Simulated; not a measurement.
CHSSi$_{2}$ (charge +1)

Input file:

```
crystal:
  periodic: [false, false, false]
  atoms:
    - symbol: C
      position_ang: [0.773858, -0.162786, 0.267255]
    - symbol: S
      position_ang: [-0.942954, -0.614434, -0.611814]
    - symbol: Si
      position_ang: [-0.576925, -0.089074, 1.565843]
    - symbol: Si
      position_ang: [0.575703, 0.957952, -1.223043]
    - symbol: H
      position_ang: [1.568048, -0.926448, 0.308817]
basis:
  gaussian:
    orbitals: def2-TZVPD
output: {forces: true, orbitals: {seedname: orbitals}}
hamiltonian:
  xc: {name: PBE0}
total_charge: 1
```

Command:

```sh
dft run input.yaml --threads 1 --pin off --max-ram 2610MiB --events-out events.jsonl --progress --plain --runs-dir runs
```

Geometry: B3LYP-D3(BJ)/def2-SVP.

The calculation used isolated molecule in a Gaussian basis; Kohn-Sham density functional theory, functional PBE0.

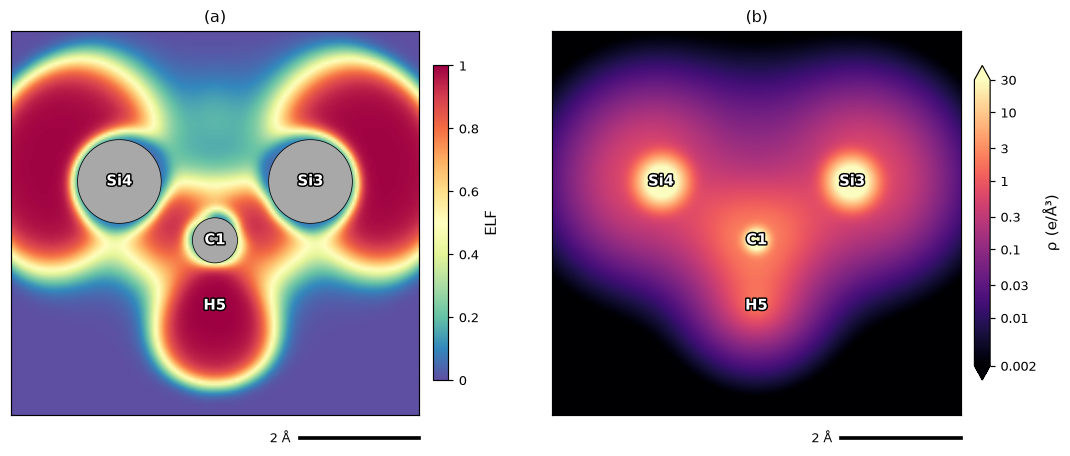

Figure 1. (a) electron localisation function; (b) electron density on the plane of atoms Si3, C1 and Si4. Grey discs cover the atomic cores in the ELF map.

### Read the bonding off the picture.

- Atoms in the plane: C, Si and H.
- C–Si (1.88 Å): ρ at the midpoint is about 0.89 e/Å³; the ELF peaks at about 0.90 between the atoms: a covalent bond.
- C–H (1.10 Å): ρ is about 2 e/Å³ halfway; the ELF climbs to about 1 towards the hydrogen, as it does in any bond to H (an ordinary covalent bond to hydrogen).
- The ELF also peaks beside Si4 and Si3, away from the bonds: lone-pair regions.

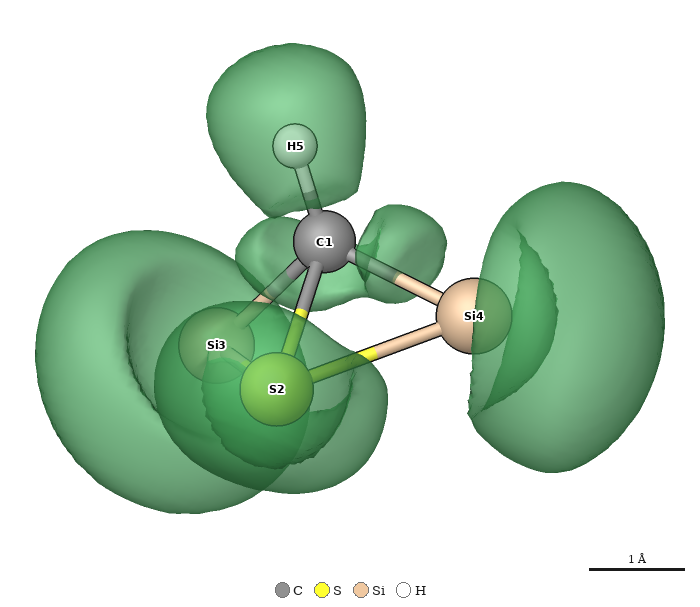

Figure 2. Isosurface of the ELF at 0.8 (green), seen at a tilt. Only the valence region is drawn (cores and ρ < 0.01 e/Å³ removed).

### Where are the electrons localised?

The surface consists of one region around a hydrogen nucleus, one region on C in which the atom's valence shell and bonds are merged, two lobes on Si, pointing away from the bonds (lone pairs) and one region wrapped around S (its lone pairs, merged into a ring or cap). Along the contacts the grid gives the following. C–S (1.98 Å): the ELF peaks at about 0.70 between the atoms.

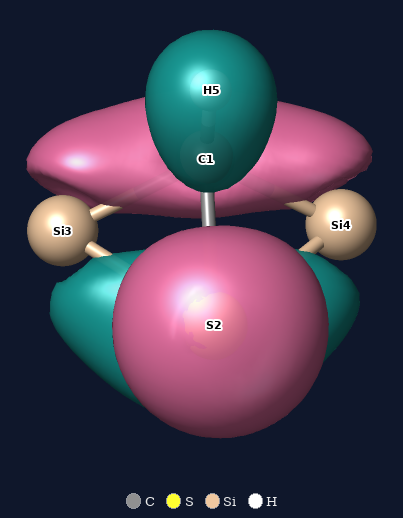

Figure 3. The HOMO−1 at ±0.1 Å⁻³ᐟ² (teal and pink are the two phases), seen at a tilt.

### What is the character of this orbital?

By Hirshfeld shares it lies mainly on S2 (about 60 %), C1 (about 15 %), Si3 (about 10 %) and Si4 (about 10 %). Its energy is −13.62 eV.

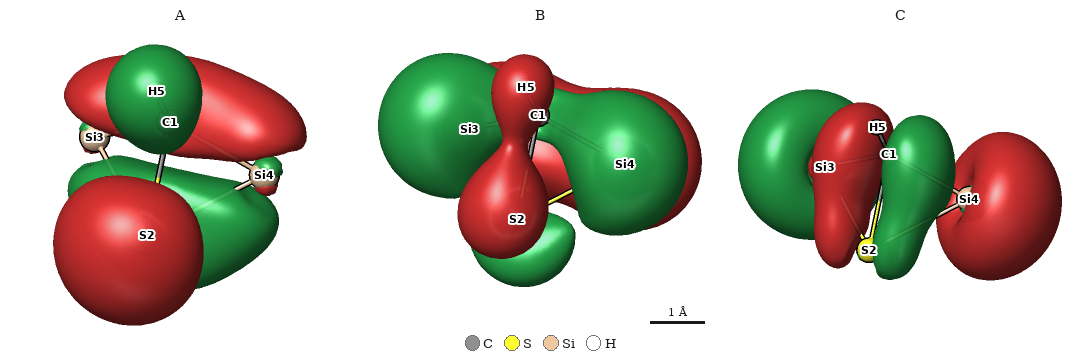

Figure 4. Three frontier orbitals at ±0.08 Å⁻³ᐟ² (green and red are the two phases), in no order.

### Which picture is the HOMO−1, the HOMO and the LUMO?

A is the HOMO−1 (−13.62 eV). Its weight (Hirshfeld) is mainly on S2 (about 60 %), C1 (about 15 %), Si3 (about 10 %) and Si4 (about 10 %). C is the HOMO (−12.98 eV). It lies mainly on Si4 (about 40 %), Si3 (about 40 %) and C1 (about 15 %). B is the LUMO (−8.17 eV). It lies mainly on Si4 (about 40 %), Si3 (about 40 %), S2 (about 15 %) and C1 (about 5 %).

### What is the HOMO–LUMO gap?

4.81 eV between the orbital energies.

The run behind this (5 atoms in its input) took 7.2 s of wall time on one thread of Intel Xeon 6975P-C (Granite Rapids). The host was shared, so the time is rough. The program was a development build.
